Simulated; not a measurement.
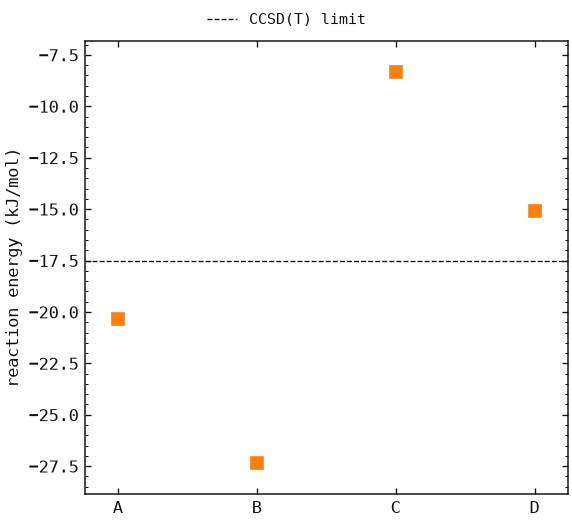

Electronic reaction energy of AlBNH₄Cl (B[NH][AlH][Cl]) + C₃H₁₀OSi (CC(C)O[SiH3]) → C₃H₈AlClO (CC(C)[O][AlH][Cl]) + BSiNH₆ (BN[SiH3]) (SMILES in brackets) at several levels (functionals in def2-TZVPP unless a basis is named), isolated molecules at PBE0-D4 triple-zeta geometries, minima by their frequencies, no zero-point or thermal terms. The line is frozen-core CCSD(T) at the basis limit (MP2 extrapolated from triple and quadruple zeta, plus CCSD(T) less MP2 in a smaller set). RPA holds a correlation term that converges slowly with the basis, so part of the distance to the limit is basis error. No dispersion term is added to BHLYP.

> The letters stand for BHLYP, LDA (SPW92), PBE0-D4 and RPA. Which is which?

A: RPA (−20.3 kJ/mol); B: BHLYP (−27.4 kJ/mol); C: LDA (SPW92) (−8.3 kJ/mol); D: PBE0-D4 (−15.1 kJ/mol).

Note: one conformer of each flexible molecule.
